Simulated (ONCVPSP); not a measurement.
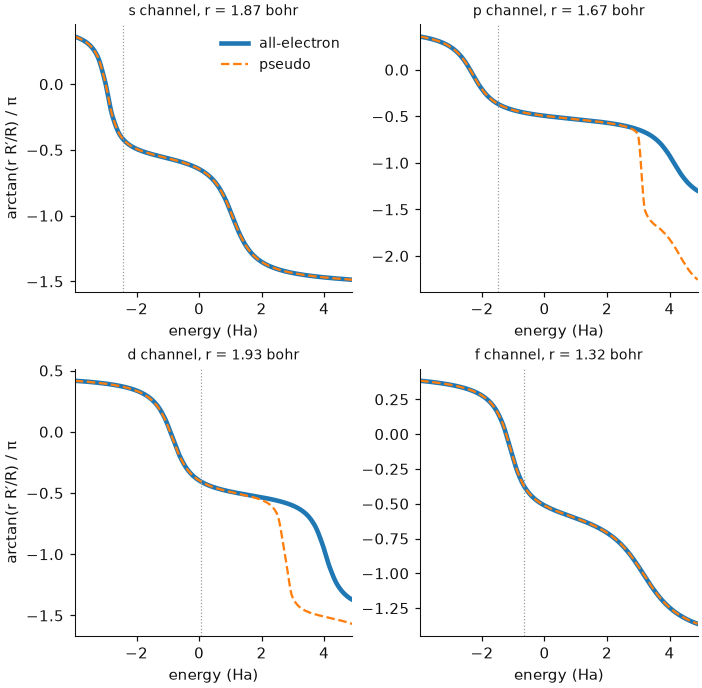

Unwrapped phase arctan(r R′/R) in units of π against energy, all-electron (solid) and pseudo (dashed); the pseudo phase is matched to the all-electron one at the reference energy. Here R(r) is the radial function. A near-vertical step is a level narrower than the spacing of the points behind the curves. The dotted line marks the reference energy of the channel.

Erbium, optimised norm-conserving Vanderbilt (ONCV), made with ONCVPSP 4.0.1 (Wu-Cohen, scalar-relativistic). Core [Kr] 4d10, reference 4f12 5s2 5p6 (charge +2). Waves: 5s: rc 1.85 bohr, ncon 5, nbas 9, qcut 7.3 1/bohr, 3 projectors, debl 3.6 Ha; 5p: rc 1.65 bohr, ncon 5, nbas 9, qcut 5.2 1/bohr, 2 projectors, debl 0.5 Ha; d scattering state at 0.17 Ha: rc 1.90 bohr, ncon 3, nbas 7, qcut 5.8 1/bohr, 1 projector; 4f: rc 1.30 bohr, ncon 4, nbas 9, qcut 11.7 1/bohr, 2 projectors, debl 3.9 Ha. Local part: polynomial inside 0.90 bohr (lpopt 5, dvloc0 0 Ha). Core correction: none.

In the p channel the program set the typed energies aside and used -1.500, 0.250 Ha. In the d channel the program set the typed energies aside and used 0.050 Ha.

Q: Does the potential have spurious states?

A: Going away from the reference energies, the phases part by more than π/2 in: p at about 3.1 Ha (above its reference energy, pseudo phase lower, at the flagged ghost); d at about 2.8 Ha (above its reference energy, pseudo phase lower). Such a step is either a state that only one of the two atoms has or an ordinary level shifted in energy. The separate test gives: GHOST(-) flagged for s at -235.0 eV; GHOST(+) flagged for p at 87.6 eV. The bound ghosts lie below the range of the plot.

Q: Give the range of good agreement (0.05 rad in phase) for each channel.

A: s: over the whole range drawn; p: up to about 2.8 Ha; d: up to about 1.9 Ha; f: over the whole range drawn.

The ONCVPSP run behind this took 11 s of wall time on one thread (processor not recorded).
